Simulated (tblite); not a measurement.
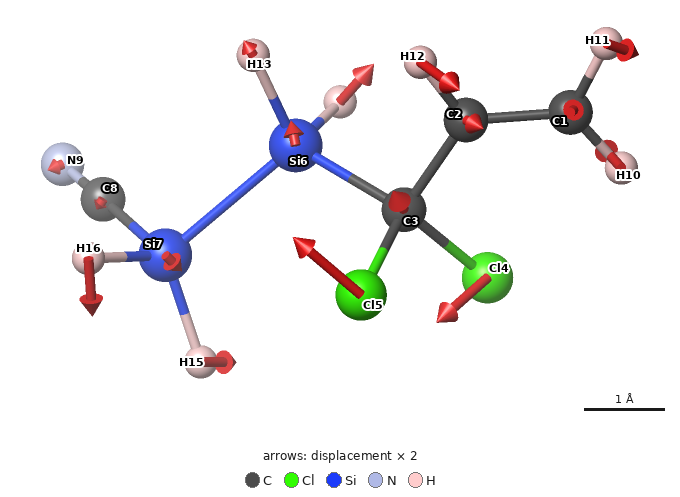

A relaxation of C₄H₇Cl₂NSi₂. The starting structure is drawn; red arrows show the displacements, 2 times their true length. The two geometries are superimposed by the best rigid fit.

Style: ball-and-stick. Shown at a tilt.

The calculation used tblite 0.8.0, GFN2-xTB geometry optimisation, gas phase. 

Question: What happened in the run?

Answer: Over 107 geometry steps the energy falls by 0.482 eV. The atom that moves furthest after the best rigid fit is a Cl atom (0.60 Å). Largest moves by element: Cl 0.60 Å, H 0.47 Å, C 0.21 Å, Si 0.17 Å, N 0.11 Å. Near-neighbour distances that change, for instance: C–Si 1.846 → 1.942 Å, Si–Si 2.223 → 2.319 Å, C–C 1.513 → 1.476 Å, C–Cl 1.767 → 1.804 Å. Bond angles that change, for instance: Si–Si–H 106.8° → 117.4°, Cl–C–Si 114.6° → 106.9°, C–C–Si 105.7° → 113.3°. Among other motions, groups turn about C–C by about 25°. The run took 0.91 s on 1 thread of AMD EPYC 9R45 96-Core Processor, on a shared host.
